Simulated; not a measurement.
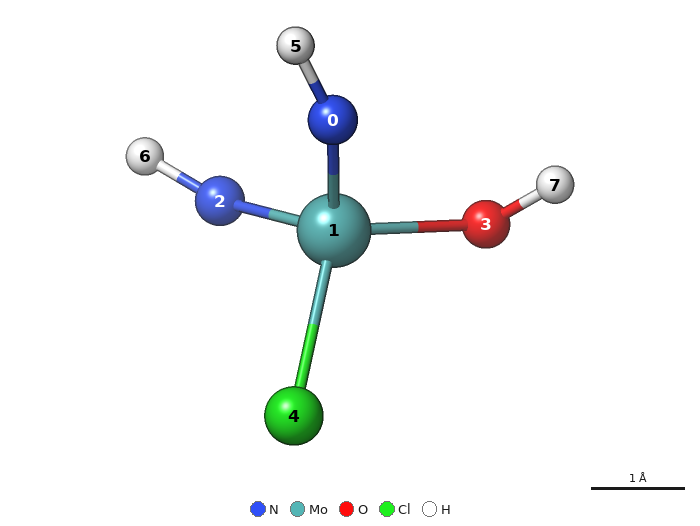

The structure as it stands in the input. Atoms are numbered from 0, in the order of the input.

Input:

```yaml
crystal:
  periodic: [false, false, false]
  atoms:
    - {symbol: N, position_ang: [-1.065226, 0.803638, 0.662345]}
    - {symbol: Mo, position_ang: [0.069973, 0.017065, -0.362096]}
    - {symbol: N, position_ang: [1.639314, 0.095836, 0.330713]}
    - {symbol: O, position_ang: [-0.396230, -1.799731, -0.517031]}
    - {symbol: Cl, position_ang: [0.108553, 1.136207, -2.349677]}
    - {symbol: H, position_ang: [-1.301047, 1.360272, 1.473575]}
    - {symbol: H, position_ang: [2.326307, 0.406786, 1.003937]}
    - {symbol: H, position_ang: [-1.289643, -2.077074, -0.297466]}
basis:
  gaussian: {orbitals: def2-SVP}
hamiltonian: {xc: {name: BLYP}, dispersion: d3bjatm}
md: {timestep: 0.5 fs, n_steps: 30, ensemble: nve, temperature: 300, initial_velocities: maxwell_boltzmann, seed: 103}
```

It was started with:

```sh
dft run in.yaml --threads 4 --pin off --events-out ev --progress --plain --max-ram 10444MiB
```

What the program printed (its end):

```
mean field -19448.35508948 eV, -714.7138669699 hartree, gradient 2.5e-5 eV, S^2 0.000000; 1 other end points of the search recorded, 0 dependent functions left out
the calculation of the forces begins
reference -19448.35550757 eV, -714.7138823343 hartree; 28, 28 occupied and 78, 78 virtual orbitals, 1159 factors
md step    30: t =    15.00 fs  T =   187.7 K  F+E_penalty+E_count = -19448.84717516 eV  E_kin = 0.145596 eV  conserved = -19448.70157922 eV  (33 SCF iters, 9 dispersion substeps)
Total energy: -19448.84759324 eV, -714.7319661493 hartree
Atom 0 at    -1.143163     0.810398     0.726707 Å, force     1.262092     0.398741    -0.038322 eV/Å
Atom 1 at     0.051147     0.010089    -0.353891 Å, force     0.685485    -0.034470     1.037189 eV/Å
Atom 2 at     1.707031     0.111771     0.304973 Å, force    -1.507407    -0.028788    -0.346203 eV/Å
Atom 3 at    -0.388042    -1.860214    -0.478901 Å, force    -0.107419     0.220743    -0.110116 eV/Å
Atom 4 at     0.145981     1.179993    -2.403928 Å, force    -0.164172    -0.267925     0.426782 eV/Å
Atom 5 at    -1.097021     1.479776     1.550288 Å, force    -0.231947    -0.782131    -0.760773 eV/Å
Atom 6 at     2.550926     0.305422     0.871690 Å, force    -0.319933    -0.022266    -0.205768 eV/Å
Atom 7 at    -1.230531    -2.326483    -0.256903 Å, force     0.383301     0.516097    -0.002789 eV/Å
Dipole moment:    -0.043563    -0.109508     0.589496 e Å
```

Self-consistency was reached.

Time and hardware: the run behind this (8 atoms in its input) took 31 s on 4 threads of Arm Neoverse V2. The host was shared, so the time is rough. The program was a development build.
